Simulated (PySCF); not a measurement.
```xyz
13
charge 0, multiplicity 1
F    -1.1356    0.4902    1.8465
C    -1.0333    0.3473    0.4766
F    -2.2424   -0.1194    0.1209
C     0.0933   -0.6459    0.2040
C     1.3379    0.1564    0.2452
C     1.2936    1.2873   -0.7681
Se   -0.5384    1.9773   -0.4230
H     0.1031   -1.4521    0.9848
H     0.0159   -1.2330   -0.7887
H     2.1992   -0.4278   -0.0301
H     1.4436    0.4733    1.2436
H     1.9216    2.1772   -0.6617
H     1.1319    1.0760   -1.8172
```

Geometry: a frame of a GFN2-xTB molecular-dynamics simulation, not a minimum.

Describe the molecule in this file.

Formula C4H6F2Se. SMILES: `FC1(F)CCC[Se]1`. Independent rings (smallest set): 1 of 5 members. Among its groups: C–F bond. Coordination, clear cases only: 3 C tetrahedral; 1 Se bent.

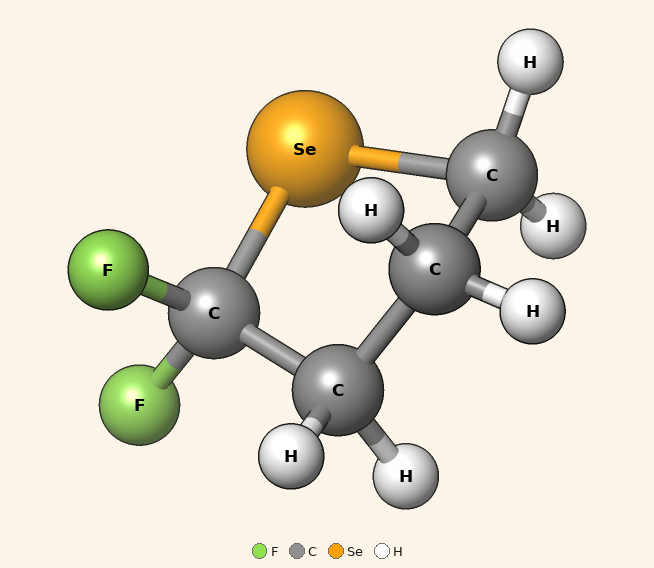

Timing: the PBE0/pcSseg-1 NMR shielding run behind this (13 atoms in its input) took 57 s on one thread (processor not recorded).
